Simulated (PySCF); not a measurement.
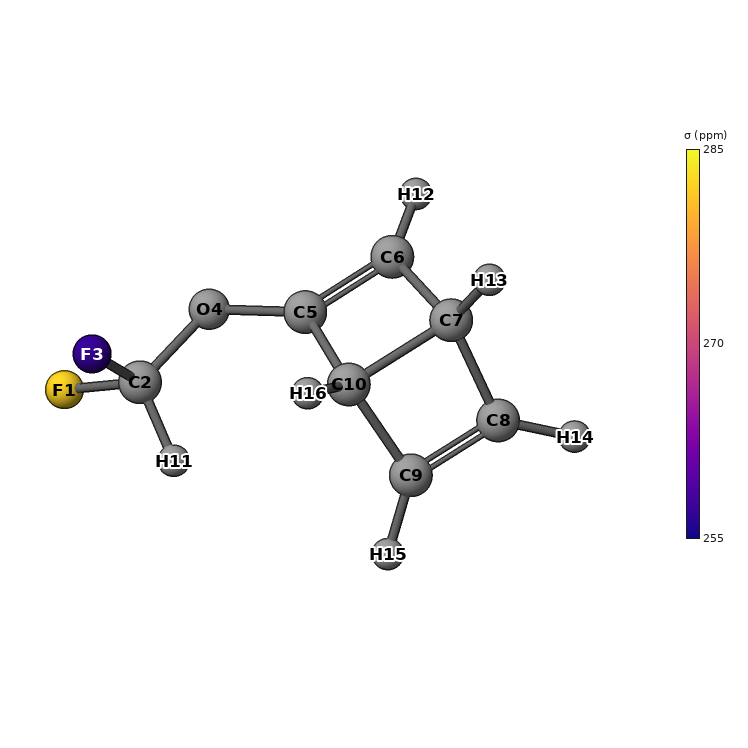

Atoms are coloured by their isotropic NMR shieldings (F only, the others grey). Geometry: an end point of a reaction path computed with GFN2-xTB. Properties computed with GIAO PBE0/pcSseg-1 NMR shielding, non-relativistic, gas phase (PySCF 2.14.0).

Give the isotropic NMR shieldings of the F atoms atom by atom.

```csv
atom,σ (ppm)
F1,282.4
F3,257.4
```

Time and hardware: the PBE0/pcSseg-1 NMR shielding run behind this (16 atoms in its input) needed 1.7 min (wall time) on one thread (processor not recorded).
